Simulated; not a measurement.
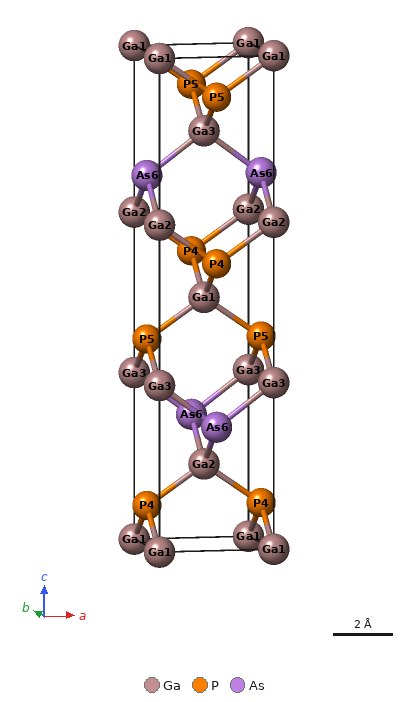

*The structure as given in the input (ball-and-stick view of the cell 2 times as large as that of the calculation, set on its symmetry axes, seen slightly off an axis; atoms are numbered from 1 in the order of the input). An atom can appear more than once, as a periodic image.*

Near neighbours in the periodic cell (some may lie outside the picture): Ga has 4 P at 2.42 Å; Ga has 2 As at 2.48 Å and 2 P at 2.42 Å; P has 4 Ga at 2.42 Å; As has 4 Ga at 2.48 Å.

## Run report: Ga3AsP2, geometry relaxation

System: Ga3AsP2 (I-4m2, 6 atoms in the cell).
Method: DFT PBE, scalar-relativistic, plane waves, PAW, no spin polarisation.

The structure was made by a generator, so it may or may not be a known phase. Figures and captions count atoms from 1; the log counts them from 0 in places.

Output:
```
basis.fft_grid_basis auto: the FFT boxes are laid along the combinations [[1, 0, 1], [0, 1, 1], [0, 0, 1]] of the cell's own vectors, 3.986, 3.986 and 8.923 Å long. The dense box has 27×27×60 points. Along the cell's own vectors, as sized, it would have 60×60×60, 4.94 times as many. Of the 8 symmetry operations that the crystal satisfies within crystal.symmetry.tolerance (time reversal apart; of a slab, those that keep its plane) the dense box along the cell's own vectors carries 8, and the one as laid loses 6 of those. basis.fft_grid_basis: typed keeps the cell's own vectors: state it where this run's energies or levels are differenced outside the engine with another run's, or held beside a run that keeps those vectors.
Engine: dft, x86_64-unknown-linux-gnu
Pseudopotentials: kind: paw
Pseudopotential: Ga, paw, valence charge 13, recommended cutoff 420 eV (normal), Ga.paw
Pseudopotential: P, paw, valence charge 5, recommended cutoff 420 eV (normal), P.paw
Pseudopotential: As, paw, valence charge 15, recommended cutoff 420 eV (normal), As.paw
Functional definition: PBE
  parameter kappa = 0.804
  parameter beta = 0.06672455060314922
  exchange = pbe_x(kappa = kappa, mu = beta*pi^2/3)
  correlation = pbe_c(beta = beta)
Crystal: 6 atoms, lattice volume = 134.518 Å³
Basis set: ecut = 420 eV, 2625 PW (Γ), FFT grids on a1+a3, a2+a3, a3, exchange–correlation on 54×54×120 points (8 copies of the dense FFT grid, shifted against one another)
Bands: 39, of which v1, the nominal top of the filled ones, is band 32 counted from 1 (31 counted from 0)
Symmetry: 8 space group operations
Space group: I-4m2 (ITA 119), of the structure as read, at distance tolerance 5.1e-5 Å
k-points: 102 of 1000 (time reversal used)
Non-local potential: Ga, projectors of the file, l = 0: 2, l = 1: 2, l = 2: 3, l = 3: 1
Non-local potential: P, projectors of the file, l = 0: 2, l = 1: 2, l = 2: 2
Non-local potential: As, projectors of the file, l = 0: 2, l = 1: 2, l = 2: 3, l = 3: 1
PAW form: soft (Blöchl's): semilocal exchange-correlation on the pseudo side does not see the compensation charge
PAW one-centre angular grid: Ga, 590 points (default); XC on 64 Gauss nodes
PAW one-centre angular grid: P, 110 points (default); XC on 64 Gauss nodes
PAW one-centre angular grid: As, 590 points (default); XC on 64 Gauss nodes
Initial density: superposition of atomic densities (neutral atoms: chi_scale 0, normalization atom), corrected by the library's trained network
Initial wavefunctions: pseudopotential atomic-orbital guess
Functional: x = pbe(κ = 0.804, μ = 0.2195149727645171), c = pbe(β = 0.06672455060314922)
SCF iter   1: F=—  HF=-17718.913396 eV  |F-HF|=—  |Δ(HF+E_count)|=         —  Δρ=1.65e-3  dr2=6.17e-3  ethr=1.77e-3  ⟨swp⟩=7.3  Hψ=16970  notcnv=0  defer=1
preconditioner: auto → Resta (q_TF=auto, 2.411 Å⁻¹)  ε∞=3.9  [insulator: Δε(μ)=0.811 eV  Ē_g=13.926 eV  σ=0.020 eV  W_gap=1.00  n_scr=34 (ndim 8)  ℏωp=23.5 eV  f_vac=0.043  D(μ)=0.00/eV (n_scr^D=0)  ε∞_Penn≈3.9]
SCF iter   2: F=—  HF=-17718.908758 eV  |F-HF|=—  |Δ(HF+E_count)|=   4.64e-3  Δρ=1.06e-3  dr2=1.81e-3  ethr=9.65e-6  ⟨swp⟩=2.2  Hψ=8126  notcnv=0  defer=191
SCF iter   3: F=—  HF=-17718.908594 eV  |F-HF|=—  |Δ(HF+E_count)|=   1.64e-4  Δρ=4.69e-4  dr2=5.30e-4  ethr=2.83e-6  ⟨swp⟩=2.0  Hψ=6448  notcnv=0  defer=191
SCF iter   4: F=—  HF=-17718.908727 eV  |F-HF|=—  |Δ(HF+E_count)|=   1.33e-4  Δρ=1.94e-4  dr2=6.32e-5  ethr=8.28e-7  ⟨swp⟩=2.0  Hψ=5011  notcnv=0  defer=191
SCF iter   5: F=—  HF=-17718.908767 eV  |F-HF|=—  |Δ(HF+E_count)|=   4.00e-5  Δρ=4.75e-5  dr2=4.60e-6  ethr=9.88e-8  ⟨swp⟩=2.0  Hψ=6541  notcnv=0  defer=191
SCF iter   6: F=—  HF=-17718.908775 eV  |F-HF|=—  |Δ(HF+E_count)|=   8.26e-6  Δρ=1.19e-5  dr2=2.88e-7  ethr=7.18e-9  ⟨swp⟩=2.1  Hψ=6555  notcnv=0  defer=191
SCF iter   7: F=-17718.908775 eV  HF=-17718.908775 eV  |F-HF|=7.71e-10  |Δ(HF+E_count)|=   3.33e-7  Δρ=4.05e-6  dr2=1.81e-8  ethr=1.56e-10  ⟨swp⟩=10.0  Hψ=18827  notcnv=0
SCF 1 converged in 7 iterations: F = -17718.908775 eV  dr2 = 1.81e-8
  greatest PAW one-centre occupation: 0.999 electrons in one spin orbital (limit 2), on the As atom at site 5 (counted from 0), in its partial waves of l = 2
relax step   1: F+E_penalty+E_count = -17718.90877537 eV  Δ(F+E_penalty+E_count) = +0.000e0 eV  max|allowed force component| = 7.849e-3 eV/Å  Δτ_max = 0.0000 Å  P = -1.959 GPa  Ω = 134.518 Å³  fix = [volume]  reactions: volume -1.959 GPa  (7 SCF iters, dr2 threshold 1.00e-7 eV, accepted)
Initial density: handed on by an earlier stage of this run
Initial wavefunctions: pseudopotential atomic-orbital guess (no wavefunctions were taken with the density)
iter 1 solved again at ethr=4.91e-7 eV; its pass at ethr=3.10e-3 eV (dr2=3.14e-4 eV) is discarded
SCF iter   1: F=—  HF=-17718.908793 eV  |F-HF|=—  |Δ(HF+E_count)|=         —  Δρ=3.56e-6  dr2=1.68e-8  ethr=4.91e-7  ⟨swp⟩=3.2  Hψ=26440  notcnv=0
eigensolver tolerance schedule: the retry pair's looser diagonalisation over-reported the residual by 18759.22 of it (diagonalisation noise at an unbounded share of the residual, at the tolerance the schedule requests for it); recorded, not acted on — ethr = c·dr2/N_el stays at c = 1.0e-1
preconditioner: auto → Resta (q_TF=auto, 2.411 Å⁻¹)  ε∞=3.9  [insulator: Δε(μ)=0.817 eV  Ē_g=13.918 eV  σ=0.020 eV  W_gap=1.00  n_scr=34 (ndim 8)  ℏωp=23.5 eV  f_vac=0.034  D(μ)=0.00/eV (n_scr^D=0)  ε∞_Penn≈3.9]
SCF iter   2: F=—  HF=-17718.908775 eV  |F-HF|=—  |Δ(HF+E_count)|=   1.76e-5  Δρ=2.36e-6  dr2=6.16e-9  ethr=2.62e-11  ⟨swp⟩=3.8  Hψ=10253  notcnv=0
SCF iter   3: F=—  HF=-17718.908775 eV  |F-HF|=—  |Δ(HF+E_count)|=   9.20e-9  Δρ=1.25e-6  dr2=1.97e-9  ethr=9.62e-12  ⟨swp⟩=2.0  Hψ=6773  notcnv=0
SCF iter   4: F=—  HF=-17718.908775 eV  |F-HF|=—  |Δ(HF+E_count)|=   5.54e-9  Δρ=6.92e-7  dr2=7.02e-10  ethr=3.07e-12  ⟨swp⟩=2.0  Hψ=6610  notcnv=0
SCF iter   5: F=-17718.908775 eV  HF=-17718.908775 eV  |F-HF|=1.82e-11  |Δ(HF+E_count)|=   2.90e-9  Δρ=1.68e-7  dr2=5.52e-11  ethr=1.00e-12  ⟨swp⟩=3.9  Hψ=17520  notcnv=0
SCF 2 converged in 5 iterations: F = -17718.908775 eV  dr2 = 5.52e-11
relax step   2: F+E_penalty+E_count = -17718.90877540 eV  Δ(F+E_penalty+E_count) = -2.639e-8 eV  max|allowed force component| = 7.841e-3 eV/Å  Δτ_max = 0.0000 Å  P = -1.959 GPa  Ω = 134.518 Å³  fix = [volume]  reactions: volume -1.959 GPa  stress off target by 2.45e-2 GPa on what of the cell is left free  SCF on the basis re-selected at this cell (its energy is not comparable with the rows above)  (5 SCF iters)
```

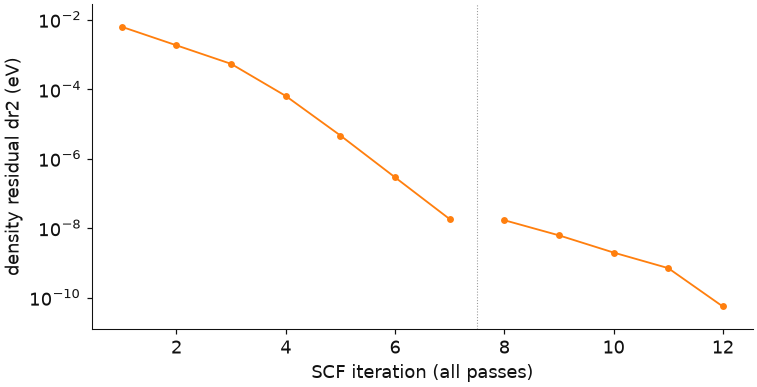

*Convergence of the self-consistent field: density residual dr2 against the SCF iteration. The dotted lines part the SCF passes of the relaxation: geometry steps, rejected trials and re-solves on a re-selected basis.*

The passes take 7 and 5 iterations.

```
basis re-selected at this cell: Δ(F+E_penalty+E_count) = -2.639e-8 eV, ΔP = +0.000 GPa vs the last step (what re-selecting the basis moved, of the pressure what is left beyond the Pulay correction that the steps carried, after the strain that the cell walked since its last selection, with what the two solves' SCF thresholds leave and, on support functions, any second-order correction that the steps lacked; it is no measure of the basis error at this ecutwfc). This SCF's stress stands 2.45e-2 GPa from its target on what of the cell is left free (relax.cell.stress_tol is 1.00e-1 GPa) and its largest allowed force component is 7.84e-3 eV/Å (relax.f_tol is 1.00e-2 eV/Å): within both
SCF converged after 5 iterations
Free energy (F): -17718.908775 eV
Harris-Foulkes:  -17718.908775 eV  (|F-HF|=1.82e-11)
Internal energy: -17718.908775 eV  (E = F + TS)
E sigma→0 (E₀):  -17718.908775 eV
Fermi energy:    7.112910 eV
--- Per-component energies (eV) ---
  E_band       = -475.238770
  E_kinetic    = 586.330991
  E_local      = -8876.669550  (includes V_loc(G=0)·N_el)
  E_nonlocal   = 671.835046
  E_hartree    = 4267.237168
  E_xc         = -407.093537
  E_vxc        = -371.645568  (∫ρ·V_xc dr)
  E_paw        = -8942.009033  (= ΣΔE_a)
  E_vpaw       = -1019.564381  (= ΣTr[D̂ρ^β])
  E_aug_tail   = -0.000269  (compensation charges beyond the density's cutoff)
  E_ewald      = -5018.539591
  E_smearing   = -0.000000  (= −TS)
  E_closure    = 0.000000  (closes the sum)
  Σ components = -17718.908775   (vs F -17718.908775, Δ=0.00e0)
--- Forces (eV/Å), atoms counted from 1 ---
  atom   1  Ga    -0.00000000     0.00000000     0.00000000
  atom   2  Ga    -0.00000000     0.00000000     0.00784131
  atom   3  Ga    -0.00000000     0.00000000    -0.00784131
  atom   4  P      0.00000000     0.00000000    -0.00259283
  atom   5  P      0.00000000    -0.00000000     0.00259283
  atom   6  As     0.00000000     0.00000000    -0.00000000
  max |Σ_I F_I| component: 2.60e-17 eV/Å
--- Stress (GPa, compression-positive) ---
       -1.946812       0.000000      -0.000000
        0.000000      -1.946812       0.000000
       -0.000000       0.000000      -1.983620
  P = ⅓ Tr σ = -1.9591 GPa (-19.591 kbar)
--- Band table (eV; the first three rows and the last of 102) ---
  k-point 0: bands = ["-28.1594", "-28.1594", "-28.1547", "-28.1536", "-28.1461", "-7.9443", "-7.9175", "-7.8685", "-7.8685", "-7.8548", "-7.8230", "-7.8217", "-7.8217", "-7.8098", "-7.8098", "-7.7944", "-7.7842", "-7.7743", "-7.7659", "-7.7632", "-5.4461", "-4.0017", "-3.7772", "1.6145", "1.6835", "4.4457", "4.4457", "4.7864", "4.7864", "6.6535", "6.7044", "6.7044", "7.5211", "8.3301", "8.5092", "9.4283", "9.5407", "10.5043", "10.5043"]
  k-point 1: bands = ["-28.1594", "-28.1594", "-28.1545", "-28.1535", "-28.1462", "-7.9411", "-7.9163", "-7.8768", "-7.8662", "-7.8504", "-7.8255", "-7.8240", "-7.8207", "-7.8137", "-7.8118", "-7.7942", "-7.7812", "-7.7732", "-7.7672", "-7.7645", "-5.2932", "-3.9050", "-3.6795", "1.4417", "1.4971", "4.0781", "4.2356", "4.6279", "4.7318", "5.3948", "6.2544", "6.2954", "8.7547", "9.0738", "9.2497", "9.9227", "10.0581", "10.0973", "11.0876"]
  k-point 2: bands = ["-28.1595", "-28.1595", "-28.1539", "-28.1533", "-28.1463", "-7.9361", "-7.9176", "-7.8981", "-7.8609", "-7.8388", "-7.8276", "-7.8242", "-7.8239", "-7.8149", "-7.8121", "-7.7965", "-7.7753", "-7.7732", "-7.7684", "-7.7683", "-4.8508", "-3.6464", "-3.4196", "1.0352", "1.0766", "3.3901", "3.5391", "3.6785", "4.7999", "4.9550", "5.4926", "5.5275", "9.1259", "9.9227", "10.2462", "10.3531", "11.0078", "11.1910", "11.6781"]
  k-point 101: bands = ["-28.1594", "-28.1594", "-28.1547", "-28.1536", "-28.1461", "-7.9537", "-7.8890", "-7.8754", "-7.8660", "-7.8660", "-7.8304", "-7.8304", "-7.8237", "-7.8035", "-7.8035", "-7.7942", "-7.7819", "-7.7754", "-7.7675", "-7.7618", "-5.0868", "-4.9624", "-2.9131", "0.1858", "4.1390", "4.1694", "4.1694", "4.2987", "5.5899", "5.5899", "5.9708", "5.9708", "8.3811", "8.4064", "9.0887", "9.5631", "9.9258", "9.9710", "11.8660"]
--- Relaxed structure (1 steps of the walk, 1 accepted, 1 SCFs on fresh bases) ---
  F+E_penalty+E_count = -17718.90877540 eV   max|allowed force component| = 7.841e-3 eV/Å   (the final SCF, on the basis selected at the relaxed cell)
  cell:  # Å, volume = 134.5176 Å³
    - [-1.993069354, 1.993069354, 8.4659213744]
    - [1.993069354, -1.993069354, 8.4659213744]
    - [1.993069354, 1.993069354, -8.4659213744]
  atoms:
    - { symbol: Ga, position: [0.0, 0.0, 0.0] }
    - { symbol: Ga, position: [0.662527, 0.662527, 0.0] }
    - { symbol: Ga, position: [0.337473, 0.337473, 0.0] }
    - { symbol: P, position: [0.5813000000000001, 0.0813, 0.5000000000000001] }
    - { symbol: P, position: [0.9187, 0.41870000000000007, 0.5] }
    - { symbol: As, position: [0.25000000000000006, 0.75, 0.5] }
```

Trajectory as extended XYZ (Å, eV, eV/Å), 2 frames, from step=1 to step=2:
```
6
Lattice="-1.9931 1.9931 8.4659 1.9931 -1.9931 8.4659 1.9931 1.9931 -8.4659" Properties=species:S:1:pos:R:3:forces:R:3 step=1 energy=-17718.90877 pressure_GPa=-1.96
Ga    0.0000    0.0000    0.0000    0.0000   0.0000   0.0000
Ga    0.0000    0.0000   11.2178    0.0000   0.0000   0.0078
Ga    0.0000    0.0000    5.7140    0.0000   0.0000  -0.0078
P     0.0000    1.9931    1.3766    0.0000   0.0000  -0.0026
P     0.0000    1.9931    7.0894    0.0000   0.0000   0.0026
As    1.9931    0.0000    4.2330    0.0000   0.0000   0.0000
6
Lattice="-1.9931 1.9931 8.4659 1.9931 -1.9931 8.4659 1.9931 1.9931 -8.4659" Properties=species:S:1:pos:R:3:forces:R:3 step=2 energy=-17718.90877 pressure_GPa=-1.96
Ga    0.0000    0.0000    0.0000    0.0000   0.0000   0.0000
Ga    0.0000    0.0000   11.2178    0.0000   0.0000   0.0078
Ga    0.0000    0.0000    5.7140    0.0000   0.0000  -0.0078
P     0.0000    1.9931    1.3766    0.0000   0.0000  -0.0026
P     0.0000    1.9931    7.0894    0.0000   0.0000   0.0026
As    1.9931    0.0000    4.2330    0.0000   0.0000   0.0000
```

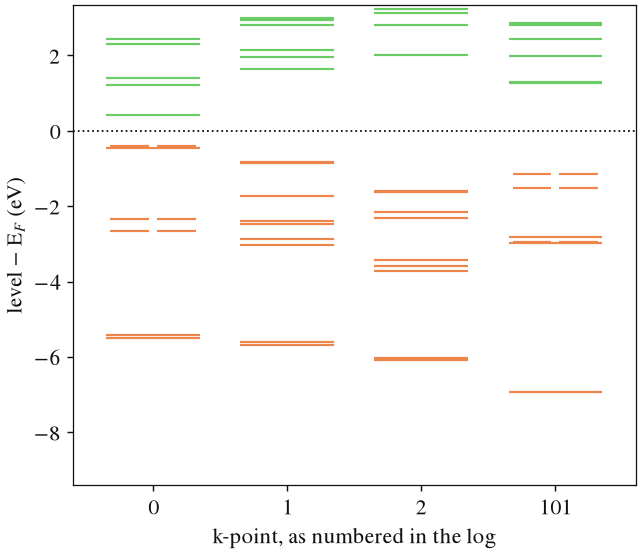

*Kohn–Sham levels near the Fermi level (dotted) at the few k-points that the log prints; levels within 0.02 eV of each other stand side by side.*

Among these points the highest filled and lowest empty levels are 0.82 eV apart, which is the gap on the mesh.

This output came from the following input.

Input:
```yaml
crystal:
  lattice:
    - [-1.993069354, 1.993069354, 8.4659213744]
    - [1.993069354, -1.993069354, 8.4659213744]
    - [1.993069354, 1.993069354, -8.4659213744]
  atoms:
    - { symbol: Ga, position: [0.0, 0.0, 0.0] }
    - { symbol: Ga, position: [0.662527, 0.662527, 0.0] }
    - { symbol: Ga, position: [0.337473, 0.337473, 0.0] }
    - { symbol: P, position: [0.5813, 0.0813, 0.5] }
    - { symbol: P, position: [0.9187, 0.4187, 0.5] }
    - { symbol: As, position: [0.25, 0.75, 0.5] }
basis:
  ecutwfc: 420
kpoints:
  mp_grid: { grid: [10, 10, 10] }
hamiltonian:
  xc: pbe
scf:
  occupations: { method: gaussian, width: 0.02 }
output:
  forces: true
  stress: true
  eigenvalues: true
relax:
  adjacent_minimum: "off"
  f_tol: 0.01
  max_steps: 30
  cell: { stress_tol: 0.1, fix: [volume] }
```

Launched with:
```bash
dft run input.yaml --threads 4 --pin off --max-ram 8192MiB --backend cpu --events-out ev --progress --plain --runs-dir out
```

Key numbers:

```csv
quantity,value
outcome,converged
space group (tolerance 0.01 Å),I-4m2 (119)
electrons treated,64
free energy,−17718.9088 eV
Fermi energy,7.113 eV
gap on the k-point mesh,0.82 eV
pressure,−1.96 GPa
final volume,134.52 Å³
largest force (length of the vector) at the end,0.008 eV/Å
final cell,"a = 8.923 Å, b = 8.923 Å, c = 8.923 Å, α = 154.19°, β = 154.19°, γ = 36.83°"
hardware,"4 threads of Intel Xeon @ 2.50GHz (Skylake/Cascade Lake), 128 GiB of memory available, shared host"
wall time,41 s (CPU time 2.6 min)
peak memory,0.78 GiB
```
